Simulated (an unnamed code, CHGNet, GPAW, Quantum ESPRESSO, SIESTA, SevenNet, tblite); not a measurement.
## Generalised stacking fault on (111) (glide set) of a GaP-AlP solid solution (72 atoms): runs against a plane-wave reference

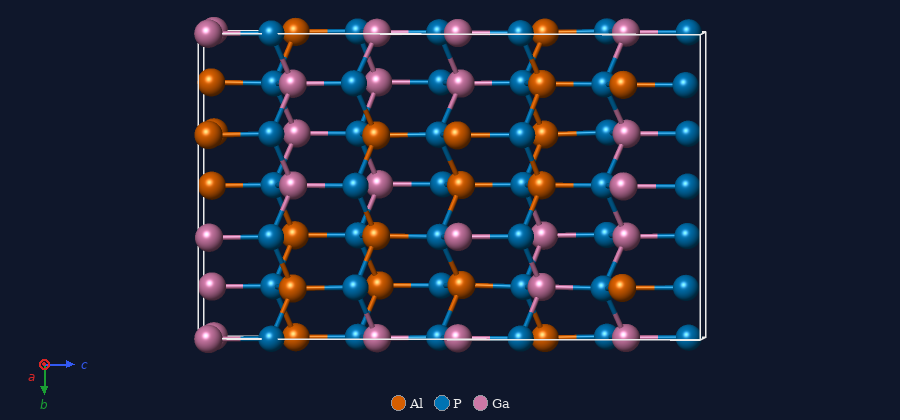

The cell (aluminium orange, phosphorus blue, gallium pink). Bonds to atoms that aren't drawn are left out. Some periodic images of atoms are drawn too.

The cell holds 72 atoms: 18 Al, 36 P and 18 Ga. Cell: a = 6.683 Å, b = 11.576 Å, c = 19.233 Å, α = 90.0°, β = 83.3°, γ = 90.0°. Zinc-blende GaP lattice (a = 5.4569 Å, the value set for the mixture), cell with z along [111], 1 x 3 x 2 periods; the third cell vector is tilted by 0.333 of 1/2[11-2] and lengthened by 0.2 Å, so the cell holds one fault (glide set); displaced by a Gaussian of 0.01 Å; 18 of 36 Ga sites given to Al at random (lattice constant by Vegard's rule between GaP and AlP). Then every atom was moved at random, 0.02 Å r.m.s. a Cartesian component.

Geometry: as built.

The reference, a calculation:

```
method                                           : Kohn-Sham DFT, PBE, SSSP efficiency 1.3.0 pseudopotentials, plane waves (Quantum ESPRESSO 7.5); sssp-pbe-1.3.0-efficiency, cutoffs 60/480 Ry, Γ point
r.m.s. force component                           : 0.4078 eV/Å
longest force                                    : 1.63 eV/Å
pressure                                         : 1.177 GPa
gap (highest filled to lowest empty level) : 1.326 eV
time                                             : 12 min on 4 MPI ranks of Arm Neoverse V1, shared host
CPU time                                         : 49 min
```

Runs, in no order:
A. SIESTA PBE, SZP, shift 0.01 Ry, mesh 300 Ry: Kohn-Sham DFT, PBE, PseudoDojo 0.4.1 norm-conserving pseudopotentials (converted to PSML), numerical atomic orbitals (SZP), diagonalisation
B. GPAW PBE, LCAO dzp, h 0.16 Å: Kohn-Sham DFT, PBE, PAW, atomic orbitals (dzp)
C. QE PBE, sssp-1.3.0-efficiency, 20/160 Ry: Kohn-Sham DFT, PBE, SSSP efficiency 1.3.0 pseudopotentials, plane waves
D. SevenNet l3i5 potential: machine-learned interatomic potential SevenNet l3i5, trained on PBE(+U) plane-wave data

**Question.** Rank the runs by how far their forces lie from the reference's, least first.

A, B, D, C.

```csv
run,"Δ force, r.m.s. (meV/Å)",share of r.m.s. force (%),CPU time
"A. SIESTA PBE, SZP, shift 0.01 Ry, mesh 300 Ry",60.2,14.8,-
"B. GPAW PBE, LCAO dzp, h 0.16 Å",84.3,20.7,-
D. SevenNet l3i5 potential,124,30.3,-
"C. QE PBE, sssp-1.3.0-efficiency, 20/160 Ry",219,53.7,8.5 min
```

Machine-learned potentials mimic data converged in k, so the reference's own k-point error enters their differences. The electronic-structure runs sample only Γ, in a cell whose shortest periodic width is 7 Å.

[Logs are printed without paths, hosts, clocks, repeated set-up lines and the standing remarks that a program may print on its own settings, such as how far it seeks lower states.]

[Hosts, paths, dates, database ids (printed as entryN), source tags and the programs' standing remarks are cut or masked in the printed files.]
